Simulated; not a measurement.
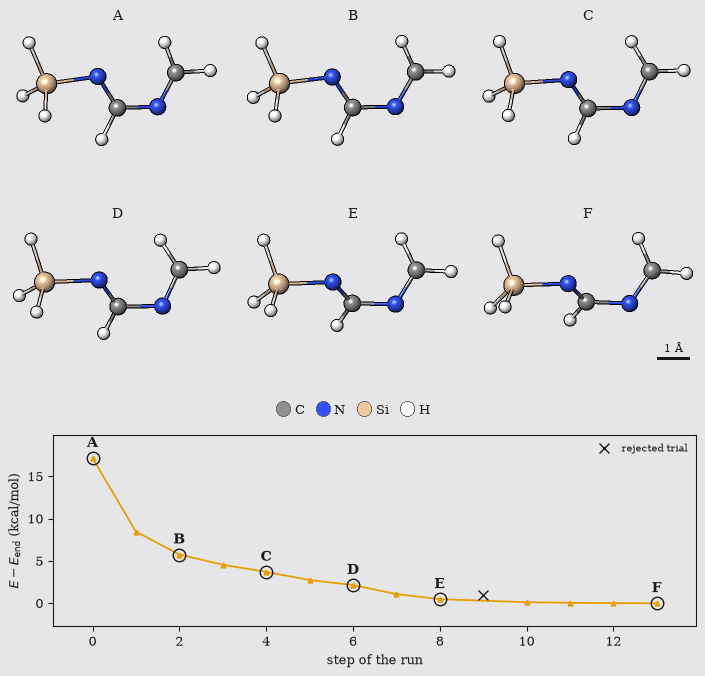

Frames of a relaxation of C2H6N2Si (coarse preliminary run), marked on the history of the run. A ball-and-stick model, seen at a tilt.

The start comes from a force field.

Level of theory: RKS PBE-D4/def2-SVP. Settings: force threshold 0.03 eV/Å; at most 200 steps.

What happens along the run?

Answer. Over 12 accepted moves (13 points after the start) the energy falls by 17.2 kcal/mol. Largest force component: 3.9 eV/Å at the start, 0.028 eV/Å at the end. The line search rejected the trial step at point 9 of the run, counted from 0. The largest move after the best rigid fit is that of an H atom, 1.03 Å. By element the largest moves are H 1.03 Å, N 0.42 Å, Si 0.24 Å, C 0.20 Å. Near-neighbour distances that change, for instance: H–Si 1.447 → 1.515 Å, N–Si 1.699 → 1.759 Å, C–N 1.343 → 1.393 Å, C–H 1.149 → 1.107 Å. Among the angles between lasting bonds that change: N–C–H 131.2° → 122.8°, H–C–H 110.9° → 117.8°, C–N–Si 116.9° → 123.6°. Among other motions, groups turn about C–N by about 55°, N–Si by about 50°. The run took 15 s on 4 threads of Arm Neoverse V1, with other jobs on the host. From step 0 to 2: an H atom moves most (0.19 Å), energy −11.4 kcal/mol. From step 2 to 4: an H atom moves most (0.26 Å), energy −2.05 kcal/mol. From step 4 to 6: an H atom moves most (0.25 Å), energy −1.56 kcal/mol. From step 6 to 8: an H atom moves most (0.32 Å), energy −1.67 kcal/mol. From step 8 to 13: an H atom moves most (0.22 Å), energy −0.48 kcal/mol.
